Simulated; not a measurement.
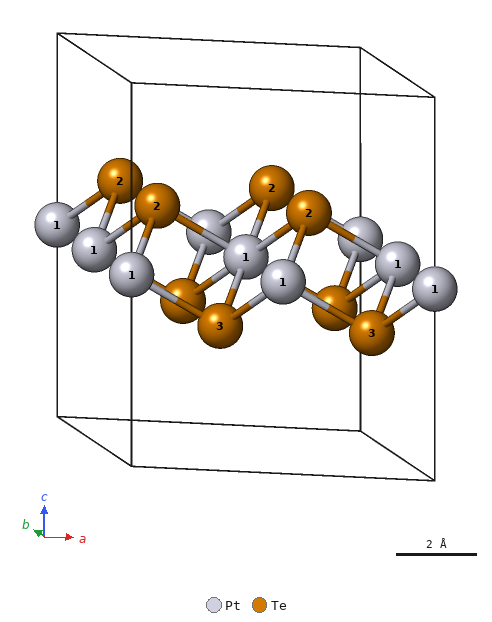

Fig. 1: The input geometry (ball-and-stick view of the 2 × 2 repeat of the cell, with the vacuum cut short, seen slightly off an axis; atoms are numbered from 1 in the order of the input).

**Wannier-function calculation, with input and output: PtTe₂**

The run: Wannier-function calculation of PtTe₂ (slab, 3 atoms in the cell). Method and program: maximally localised Wannier functions of r2SCAN bands, plane waves, PAW, no spin polarisation.

The geometry comes from this level: r2SCAN. It belongs to a series of runs on one base structure; here: metal d. Figures and captions count atoms from 1; the log counts them from 0 in places.

The input:
```yaml
crystal:
  lattice:
    - [3.9833959985, 0.0, 0.0]
    - [-1.9916979993, 3.449722128, 0.0]
    - [0.0, 0.0, 30.5265875296]
  atoms:
    - { symbol: Pt, position: [0.0, 0.0, 0.2948249617] }
    - { symbol: Te, position: [0.3333333333, 0.6666666667, 0.3405992396] }
    - { symbol: Te, position: [0.6666666667, 0.3333333333, 0.2490506838] }
  periodic: [true, true, false]
kpoints:
  mp_grid: { grid: [6, 6, 1] }
  band_path:
    path:
      - [0, 0, 0]
      - [0.5, 0, 0]
      - [0.3333333333333, 0.3333333333333, 0]
      - [0, 0, 0]
    npoints: 10
hamiltonian:
  xc: r2scan
scf:
  occupations: { method: fixed }
  n_extra_bands: 6
output:
  forces: false
  stress: false
  eigenvalues: true
  wannier:
    kmesh: [6, 6, 1]
    projections: [{ species: Pt, l: d, shell: 5 }]
    minimise: true
    write_hr: true
    conv_tol: 1.0e-08
    max_iter: 3000
```

File wannier.win:
```
! dft wannier90 interface
! projections by site (counted from 0) and shell: 0 5D
! states of the run's bands (counted from 1): combinations of 17-23
! their least projectability: 0.5369
num_bands = 5
num_wann  = 5
num_iter  = 2000
conv_tol = 1e-8
conv_window = 5
guiding_centres = true
write_hr = true

begin unit_cell_cart
Ang
       3.9833959984802085    2.886760882644853e-11                      0.0
       -1.991697999265104        3.449722128002706                      0.0
                      0.0                      0.0            30.5265875296
end unit_cell_cart

begin atoms_frac
Pt                       0.0                      0.0             0.2948249617
Te        0.3333333333333333       0.6666666666666666             0.3405992396
Te        0.6666666666666666       0.3333333333333333             0.2490506838
end atoms_frac

mp_grid = 6 6 1
```

Run on 4 threads of Arm Neoverse V2, 24 GiB of memory available, shared host.

Run as:
```bash
dft run input.yaml --threads 4 --pin off --max-ram 5529MiB --backend cpu --events-out ev --progress --plain --runs-dir out
```

The program's output:
```
scf.n_extra_bands = 6 over 25 filled bands (N_el = 50.0): the run solves 31 bands
Engine: dft, aarch64-unknown-linux-gnu
Pseudopotentials: kind: paw
Pseudopotential: Pt, paw, valence charge 18, recommended cutoff 500 eV (meta_gga), Pt.paw
Pseudopotential: Te, paw, valence charge 16, recommended cutoff 500 eV (meta_gga), Te.paw
Functional definition: r2SCAN
  parameter k0 = 0.174
  parameter k1 = 0.065
  parameter a1 = 4.9479
  exchange = r2scan_x(k0 = k0, k1 = k1, a1 = a1)
  correlation = r2scan_c
Crystal: 3 atoms, lattice volume = 419.484 Å³
Basis set: ecut = 500 eV, 10713 PW (Γ), exchange–correlation on 120×120×900 points (64 copies of the dense FFT grid, shifted against one another)
Bands: 31, of which v1, the nominal top of the filled ones, is band 25 counted from 1 (24 counted from 0)
Symmetry: 12 space group operations
Space group: P-3m1 (ITA 164), of the structure as read, at distance tolerance 7.5e-5 Å
k-points: 7 of 36
Non-local potential: Pt, projectors of the file, l = 0: 3, l = 1: 2, l = 2: 2, l = 3: 1
Non-local potential: Te, projectors of the file, l = 0: 2, l = 1: 2, l = 2: 2, l = 3: 2
PAW form: soft (Blöchl's): semilocal exchange-correlation on the pseudo side does not see the compensation charge
PAW frozen core: Pt, regenerated for the run's functional (the file was generated under x = pbe(κ = 0.804, μ = 0.2195149727645171), c = pbe(β = 0.06672455060314922))
PAW frozen core: Te, regenerated for the run's functional (the file was generated under x = pbe(κ = 0.804, μ = 0.2195149727645171), c = pbe(β = 0.06672455060314922))
PAW one-centre angular grid: Pt, 590 points (default); XC on 160 Gauss nodes
PAW one-centre angular grid: Te, 590 points (default); XC on 160 Gauss nodes
Initial density: superposition of atomic densities (neutral atoms: chi_scale 0, normalization atom), corrected by the library's trained network
Initial wavefunctions: pseudopotential atomic-orbital guess
Functional: x = r2scan, c = r2scan; τ floored in thin density (d = 2e-4 eV/Å³)
SCF iter   1: F=—  HF=-26527.589334 eV  |F-HF|=—  |Δ(HF+E_count)|=         —  Δρ=2.35e-3  dr2=1.84e-2  dr2_τ=4.20e-2  ethr=1.77e-3  ⟨swp⟩=7.4  Hψ=1099  notcnv=0  defer=26
preconditioner: auto → Resta (q_TF=auto, 1.914 Å⁻¹)  ε∞=1.8  [insulator: Δε(μ)=1.094 eV  Ē_g=9.412 eV  n_scr=48 (ndim 8)  ℏωp=8.5 eV  f_vac=0.776  ε∞_Penn≈1.8  vacuum switching on, ρ_ref=6.4e-3 e/Å³]
SCF iter   2: F=—  HF=-26527.618859 eV  |F-HF|=—  |Δ(HF+E_count)|=   2.95e-2  Δρ=1.94e-3  dr2=1.66e-2  dr2_τ=2.25e-3  ethr=3.69e-5  ⟨swp⟩=4.4  Hψ=613  notcnv=0  defer=28
SCF iter   3: F=—  HF=-26527.617529 eV  |F-HF|=—  |Δ(HF+E_count)|=   1.33e-3  Δρ=1.00e-3  dr2=1.97e-3  dr2_τ=1.93e-4  ethr=3.32e-5  ⟨swp⟩=2.9  Hψ=291  notcnv=0  defer=28
SCF iter   4: F=—  HF=-26527.618784 eV  |F-HF|=—  |Δ(HF+E_count)|=   1.26e-3  Δρ=1.16e-4  dr2=4.47e-5  dr2_τ=8.43e-6  ethr=3.94e-6  ⟨swp⟩=3.0  Hψ=382  notcnv=0  defer=28
SCF iter   5: F=—  HF=-26527.618883 eV  |F-HF|=—  |Δ(HF+E_count)|=   9.95e-5  Δρ=4.86e-5  dr2=4.93e-6  dr2_τ=6.48e-7  ethr=8.94e-8  ⟨swp⟩=3.3  Hψ=482  notcnv=0  defer=28
SCF iter   6: F=—  HF=-26527.618887 eV  |F-HF|=—  |Δ(HF+E_count)|=   3.39e-6  Δρ=1.35e-5  dr2=7.62e-7  dr2_τ=2.27e-7  ethr=9.85e-9  ⟨swp⟩=3.0  Hψ=441  notcnv=0  defer=28
SCF iter   7: F=-26527.618887 eV  HF=-26527.618887 eV  |F-HF|=2.69e-8  |Δ(HF+E_count)|=   2.97e-7  Δρ=3.38e-6  dr2=3.72e-8  dr2_τ=3.69e-9  ethr=2.00e-10  ⟨swp⟩=19.9  Hψ=1754  notcnv=0
SCF 1 converged in 7 iterations: F = -26527.618887 eV  dr2 = 3.72e-8
  greatest PAW one-centre occupation: 1.000 electrons in one spin orbital (limit 2), on the Pt atom at site 0 (counted from 0), in its partial waves of l = 0
NSCF: frozen V_eff on 31 k-points
NSCF: frozen V_eff on 10 k-points
the Wannier pass solved 10 of the 36 points of its mesh, and has the states at the others by symmetry: states obtained by the crystal's operations at points that were solved too leave a residual of 3.51e-13 eV (read by the count's bands and the next), within 6.67e-6 eV
SCF converged after 7 iterations
Free energy (F): -26527.618887 eV
Harris-Foulkes:  -26527.618887 eV  (|F-HF|=2.69e-8)
Internal energy: -26527.618887 eV  (E = F + TS)
E sigma→0 (E₀):  -26527.618887 eV
Fermi energy:    -4.940184 eV
--- Per-component energies (eV) ---
  E_band       = -1640.804450
  E_kinetic    = 998.513812
  E_local      = -106915.394524  (includes V_loc(G=0)·N_el)
  E_nonlocal   = -420.091370
  E_hartree    = 53151.866390
  E_xc         = -480.521741
  E_vxc        = -561.690940  (∫ρ·V_xc dr)
  E_paw        = -18853.302998  (= ΣΔE_a)
  E_vpaw       = -1081.672195  (= ΣTr[D̂ρ^β])
  E_aug_tail   = 0.000084  (compensation charges beyond the density's cutoff)
  E_vtau       = 35.794563  (kinetic-family band-sum trace: ∫τ·v_τ [+ j·A + Jᵃ·Aᵃ] dr)
  E_ewald      = 45990.973244
  E_core_change = 0.338216  (= ΣΔE_core)
  E_smearing   = -0.000000  (= −TS)
  E_closure    = 0.000000  (closes the sum)
  Σ components = -26527.618887   (vs F -26527.618887, Δ=0.00e0)
--- Band table (eV; the first three rows and the last of 7) ---
  k-point 0: bands = ["-105.9233", "-59.5431", "-59.5431", "-59.4879", "-42.7313", "-42.7313", "-42.7294", "-42.7294", "-42.6959", "-42.6959", "-42.6848", "-42.6848", "-42.6736", "-42.6733", "-18.3358", "-16.2297", "-10.3512", "-10.2859", "-10.2859", "-8.5250", "-8.5250", "-7.0173", "-5.6435", "-4.9402", "-4.9402", "-2.4176", "-2.4176", "-0.4856 (-0.4873°)", "-0.3677 (-0.3691°)", "0.1353", "0.4650"]
  k-point 1: bands = ["-105.9233", "-59.5441", "-59.5434", "-59.4879", "-42.7306", "-42.7301", "-42.7301", "-42.7284", "-42.6955", "-42.6950", "-42.6866", "-42.6850", "-42.6727", "-42.6726", "-18.0190", "-16.2184", "-10.3507", "-10.1389", "-10.0838", "-8.8224", "-8.6427", "-7.5148", "-5.7455", "-5.2806", "-5.2572", "-3.7865", "-2.7302", "0.0674 (0.0666°)", "0.0995 (0.0927°)", "0.2127", "0.9656"]
  k-point 2: bands = ["-105.9232", "-59.5463", "-59.5440", "-59.4877", "-42.7317", "-42.7290", "-42.7280", "-42.7263", "-42.6945", "-42.6945", "-42.6889", "-42.6855", "-42.6712", "-42.6711", "-17.2102", "-16.2332", "-10.6450", "-9.9165", "-9.8486", "-9.2661", "-8.5832", "-7.9665", "-7.0118", "-6.2798", "-5.9885", "-3.5848", "-2.7858", "-1.1898", "0.8610 (0.8601°)", "1.1323", "1.4102"]
  k-point 6: bands = ["-105.9232", "-59.5462", "-59.5462", "-59.4876", "-42.7297", "-42.7280", "-42.7280", "-42.7256", "-42.6977", "-42.6912", "-42.6912", "-42.6848", "-42.6700", "-42.6700", "-16.3077", "-16.3077", "-10.8420", "-10.1780", "-10.1780", "-8.8239", "-8.8239", "-8.2936", "-7.6023", "-6.7404", "-6.7404", "-3.7568", "-3.7568", "-0.2217", "2.2093", "2.2093", "2.8820"]
  ° read free of the cell's end (the report's vacuum.weakly_bound_levels)
Wannier search: line search 1 of at most 3000: gauge-dependent spread (as the search counts it) 1.4268470 Å², largest recent change 1.2e-1 Å² and fall left 1.4e-4 Å² against conv_tol 1.0e-8 Å², 0 stops escaped
```

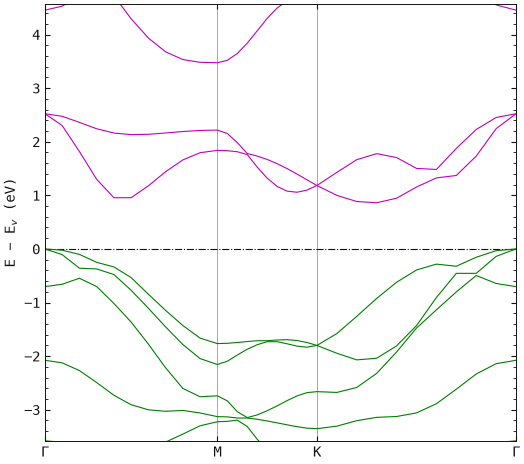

Fig. 2: Band structure along Γ–M–K–Γ, with energies from the valence-band top. There is a gap of 0.86 eV on this path, indirect, from Γ to between K and Γ.

Key numbers:

- outcome: converged
- electrons treated: 50
- free energy: −26527.6189 eV
- total spread of the Wannier functions: 18.753 Å²
- Fermi energy: −4.940 eV
- gap on the k-point mesh: 1.15 eV
- wall time: 14 s (CPU time 54 s)
- peak memory: 1.4 GiB

Notes:

Spin–orbit coupling is left out, which matters for Pt.
